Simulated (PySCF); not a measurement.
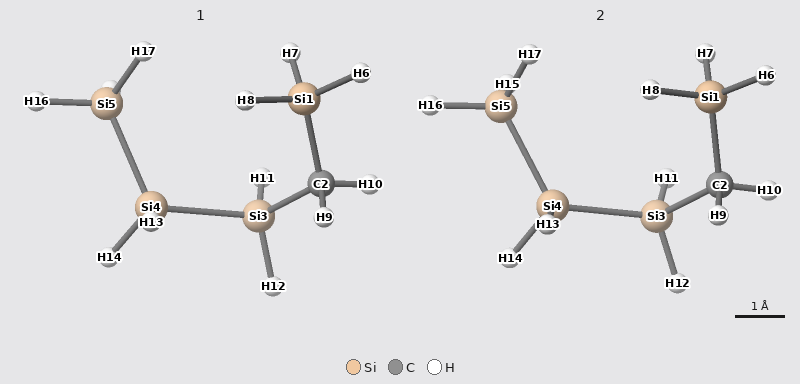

Two geometries of CH12Si4, drawn at one scale. One is the start of a relaxation, the other its converged end. The picture is a ball-and-stick view, seen at a tilt.

Level of theory: PySCF 2.14.0, density-fitted response routines, PBE0-D3(BJ)/def2-SVP geometry optimisation, gas phase. 

Q: Which of the two is the end point?

A: Structure 1 is the relaxed one. The start comes from GFN2-xTB. Its atoms were then displaced at random by about 0.01 Å. The largest move after the best rigid fit is that of H17, 0.33 Å. By element the largest moves are H 0.33 Å, Si 0.15 Å, C 0.06 Å. Among the contacts that change: Si3–Si4 2.276 → 2.354 Å, Si1–H6 1.444 → 1.495 Å, Si5–H15 1.455 → 1.496 Å, Si3–H11 1.460 → 1.498 Å. Among the angles between lasting bonds that change: H13–Si4–H14 100.0° → 108.0°, Si4–Si3–H12 115.7° → 109.3°, Si3–Si4–Si5 117.4° → 111.3°. After 7 geometry steps the energy has fallen by 5.98 kcal/mol.

Cost: the PBE0-D3(BJ)/def2-SVP geometry optimisation behind this (17 atoms in its input) took 3.3 min of wall time on one thread of Intel Xeon at 2.5 GHz, with a peak memory of 0.6 GiB. The host was shared with other jobs, which can slow a run.
